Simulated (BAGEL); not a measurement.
**C3H6S3 (1,3,5-trithiane): RI-MP2/6-31G(d) (density fitting with cc-pvqz-jkfit, spherical functions)**

Aim: the energy change on altering one bond length of C3H6S3 (1,3,5-trithiane) at RI-MP2/6-31G* (density fitting with cc-pvqz-jkfit, spherical functions), from 2 runs. 

The results are computed with BAGEL 1.2.2.

3 further runs of the same task are left out: 3 set aside as unsound or not needed. Runs told in other sessions of the task aren't counted.

## 1. The system as given

C3H6S3 has 12 atoms, charge 0, and is taken as a singlet. As SMILES, `C1SCSCS1`. Geometry: relaxed at PBE0-D4/def2-TZVP. This is one conformer, not always the lowest.

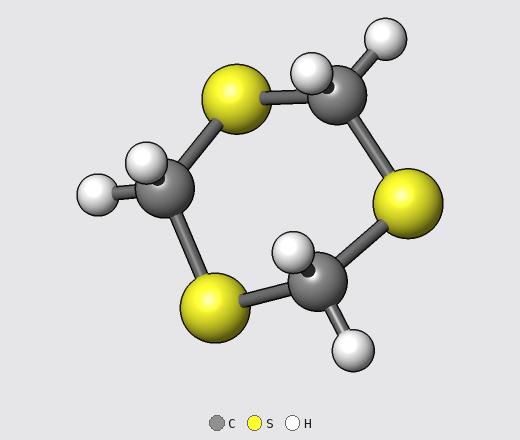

Viewed from a chosen angle; carbon grey, sulfur yellow, hydrogen white.

## 2. The energy at RI-MP2/6-31G(d) (density fitting with cc-pvqz-jkfit, spherical functions)

input.json reads:

```json
{ "bagel" : [

{
  "title" : "molecule",
  "basis" : "6-31gs.json",
  "df_basis" : "cc-pvqz-jkfit",
  "angstrom" : true,
  "geometry" : [
    { "atom" : "C", "xyz" : [      -1.362140,      -0.696780,       0.380560 ] },
    { "atom" : "S", "xyz" : [      -0.934790,      -0.946510,      -1.349450 ] },
    { "atom" : "C", "xyz" : [       0.801340,      -0.480180,      -1.270060 ] },
    { "atom" : "S", "xyz" : [       1.146280,       1.238160,      -0.862370 ] },
    { "atom" : "C", "xyz" : [       0.496640,       1.254550,       0.815590 ] },
    { "atom" : "S", "xyz" : [      -1.275890,       0.995650,       0.985620 ] },
    { "atom" : "H", "xyz" : [      -2.401310,      -1.008780,       0.488250 ] },
    { "atom" : "H", "xyz" : [      -0.746540,      -1.345630,       1.010120 ] },
    { "atom" : "H", "xyz" : [       1.328610,      -1.137870,      -0.573110 ] },
    { "atom" : "H", "xyz" : [       1.210010,      -0.647210,      -2.267000 ] },
    { "atom" : "H", "xyz" : [       0.701390,       2.248450,       1.214380 ] },
    { "atom" : "H", "xyz" : [       1.036410,       0.526140,       1.427480 ] }
  ]
},

{ "title" : "hf" },

{ "title" : "mp2", "ncore" : 18 }

]}
```

The basis set 6-31G* is read from a file made from the Basis Set Exchange's data (not shown).

Command:

```console
$ BAGEL_NUM_THREADS=1 BAGEL input.json > input.out
```

Standard output:

```text
* using 1 threads per process

  ===============================================================
  ===============================================================

  *** Geometry ***

  { "atom" : "C", "xyz" : [     -2.574072,     -1.316723,      0.719154 ] },
  { "atom" : "S", "xyz" : [     -1.766497,     -1.788645,     -2.550091 ] },
  { "atom" : "C", "xyz" : [      1.514313,     -0.907409,     -2.400066 ] },
  { "atom" : "S", "xyz" : [      2.166155,      2.339783,     -1.629643 ] },
  { "atom" : "C", "xyz" : [      0.938514,      2.370756,      1.541242 ] },
  { "atom" : "S", "xyz" : [     -2.411083,      1.881506,      1.862552 ] },
  { "atom" : "H", "xyz" : [     -4.537818,     -1.906318,      0.922659 ] },
  { "atom" : "H", "xyz" : [     -1.410756,     -2.542872,      1.908850 ] },
  { "atom" : "H", "xyz" : [      2.510709,     -2.150263,     -1.083021 ] },
  { "atom" : "H", "xyz" : [      2.286588,     -1.223050,     -4.284009 ] },
  { "atom" : "H", "xyz" : [      1.325435,      4.248955,      2.294846 ] },
  { "atom" : "H", "xyz" : [      1.958531,      0.994261,      2.697546 ] },

  Number of auxiliary basis functions:     1068

  Since a DF basis is specified, we compute 2- and 3-index integrals:
    o Being stored without compression. Storage requirement is 0.100 GB

  Number of basis functions:      108
  Number of electrons      :       72

    * METHOD: MOLECULE                             2.27

  *** RHF ***

  === Nuclear Repulsion ===
   455.3244361449

      * DIIS with orbital gradients will be used.

  === RHF iteration (6-31gs.json) ===
      0      -1309.52289139          0.00781594           0.53
      1      -1309.60120370          0.00205080           0.54
      2      -1309.60836979          0.00041548           0.51
      3      -1309.60866009          0.00012281           0.51
      4      -1309.60870016          0.00005177           0.51
      5      -1309.60870500          0.00001224           0.51
      6      -1309.60870550          0.00000359           0.52
      7      -1309.60870554          0.00000106           0.51
      8      -1309.60870554          0.00000027           0.54
      9      -1309.60870554          0.00000008           0.51
     10      -1309.60870554          0.00000002           0.52
     11      -1309.60870554          0.00000001           0.51
    * SCF iteration converged.

    * Permanent dipole moment:
           (   -0.489136,     0.591542,    -0.563498) a.u.

    * METHOD: HF                                   7.08

  *** RHF ***

  === Nuclear Repulsion ===
   455.3244361449

      * DIIS with orbital gradients will be used.

  === RHF iteration (6-31gs.json) ===
      0      -1309.60870554          0.00000000           0.51
    * SCF iteration converged.

    * Permanent dipole moment:
           (   -0.489136,     0.591542,    -0.563498) a.u.

  === DF-MP2 calculation ===

    * freezing 18 orbitals
    * 3-index integral transformation done
    * assembly done

      MP2 correlation energy:   -0.7532965582      0.26

      MP2 total energy:       -1310.3620021016

    * METHOD: MP2                                  1.37

  ===============================================================
```

Run time: 11 s. Hardware: 1 thread of Intel Xeon Platinum 8259CL at 2.50GHz (Skylake/Cascade Lake), shared host; peak memory 0.36 GiB.

## 3. The distorted shape at the same level

input.json reads:

```json
{ "bagel" : [

{
  "title" : "molecule",
  "basis" : "6-31gs.json",
  "df_basis" : "cc-pvqz-jkfit",
  "angstrom" : true,
  "geometry" : [
    { "atom" : "C", "xyz" : [   -1.392859,   -0.845896,    0.320729 ] },
    { "atom" : "S", "xyz" : [   -0.965509,   -1.095626,   -1.409281 ] },
    { "atom" : "C", "xyz" : [    0.770621,   -0.629296,   -1.329891 ] },
    { "atom" : "S", "xyz" : [    1.115561,    1.089044,   -0.922201 ] },
    { "atom" : "C", "xyz" : [    0.465921,    1.105434,    0.755759 ] },
    { "atom" : "S", "xyz" : [   -1.306609,    0.846534,    0.925789 ] },
    { "atom" : "H", "xyz" : [   -2.432029,   -1.157896,    0.428419 ] },
    { "atom" : "H", "xyz" : [   -0.777259,   -1.494746,    0.950289 ] },
    { "atom" : "H", "xyz" : [    1.297891,   -1.286986,   -0.632941 ] },
    { "atom" : "H", "xyz" : [    1.179291,   -0.796326,   -2.326831 ] },
    { "atom" : "H", "xyz" : [    0.701390,    2.248450,    1.214380 ] },
    { "atom" : "H", "xyz" : [    1.005691,    0.377024,    1.367649 ] }
  ]
},
{ "title" : "hf" },
{ "title" : "mp2", "ncore" : 18 }

]}
```

The basis set 6-31G* is read from a file made from the Basis Set Exchange's data (not shown).

Command:

```console
$ BAGEL_NUM_THREADS=1 BAGEL input.json > input.out
```

Standard output:

```text
* using 1 threads per process

  ===============================================================
  ===============================================================

  *** Geometry ***

  { "atom" : "C", "xyz" : [     -2.632122,     -1.598512,      0.606090 ] },
  { "atom" : "S", "xyz" : [     -1.824548,     -2.070433,     -2.663155 ] },
  { "atom" : "C", "xyz" : [      1.456263,     -1.189197,     -2.513130 ] },
  { "atom" : "S", "xyz" : [      2.108105,      2.057995,     -1.742707 ] },
  { "atom" : "C", "xyz" : [      0.880463,      2.088968,      1.428178 ] },
  { "atom" : "S", "xyz" : [     -2.469133,      1.599717,      1.749488 ] },
  { "atom" : "H", "xyz" : [     -4.595869,     -2.188106,      0.809595 ] },
  { "atom" : "H", "xyz" : [     -1.468807,     -2.824661,      1.795786 ] },
  { "atom" : "H", "xyz" : [      2.452659,     -2.432051,     -1.196085 ] },
  { "atom" : "H", "xyz" : [      2.228537,     -1.504838,     -4.397073 ] },
  { "atom" : "H", "xyz" : [      1.325435,      4.248955,      2.294846 ] },
  { "atom" : "H", "xyz" : [      1.900481,      0.712472,      2.584482 ] },

  Number of auxiliary basis functions:     1068

  Since a DF basis is specified, we compute 2- and 3-index integrals:
    o Being stored without compression. Storage requirement is 0.100 GB

  Number of basis functions:      108
  Number of electrons      :       72

    * METHOD: MOLECULE                             2.93

  *** RHF ***

  === Nuclear Repulsion ===
   454.4410789757

      * DIIS with orbital gradients will be used.

  === RHF iteration (6-31gs.json) ===
      0      -1309.50772147          0.00776503           0.69
      1      -1309.58601367          0.00208121           0.56
      2      -1309.59329597          0.00052268           0.76
      3      -1309.59367065          0.00016492           0.59
      4      -1309.59372820          0.00005304           0.53
      5      -1309.59373534          0.00001476           0.56
      6      -1309.59373597          0.00000359           0.61
      7      -1309.59373601          0.00000143           0.74
      8      -1309.59373602          0.00000039           0.63
      9      -1309.59373602          0.00000015           0.69
     10      -1309.59373602          0.00000006           0.62
     11      -1309.59373602          0.00000002           0.68
     12      -1309.59373602          0.00000001           0.64
    * SCF iteration converged.

    * Permanent dipole moment:
           (   -0.477814,     0.612909,    -0.545854) a.u.

    * METHOD: HF                                   9.39

  *** RHF ***

  === Nuclear Repulsion ===
   454.4410789757

      * DIIS with orbital gradients will be used.

  === RHF iteration (6-31gs.json) ===
      0      -1309.59373602          0.00000000           0.70
    * SCF iteration converged.

    * Permanent dipole moment:
           (   -0.477815,     0.612910,    -0.545854) a.u.

  === DF-MP2 calculation ===

    * freezing 18 orbitals
    * 3-index integral transformation done
    * assembly done

      MP2 correlation energy:   -0.7559673900      0.30

      MP2 total energy:       -1310.3497034081

    * METHOD: MP2                                  1.73

  ===============================================================
```

It took 14 s on 1 thread of Intel Xeon Platinum 8259CL at 2.50GHz (Skylake/Cascade Lake), shared host; peak memory 0.36 GiB.

## 4. Summary of results

At RI-MP2/6-31G* (density fitting with cc-pvqz-jkfit, spherical functions), 18 core orbitals frozen:

```
                                                          quantity           value
                                         first shape: total energy  -1310.36200 Eh
         first shape: correlation energy (18 core orbitals frozen)      -753.3 mEh
                                     distorted shape: total energy  -1310.34970 Eh
     distorted shape: correlation energy (18 core orbitals frozen)      -756.0 mEh
energy change with the C5–H11 bond stretched from 1.090 to 1.254 Å        0.335 eV
```

What this shows: With the C5–H11 bond stretched from 1.090 to 1.254 Å the energy rises by 0.33 eV (7.7 kcal/mol). The first shape isn't relaxed at this level, so the change isn't measured from a minimum.
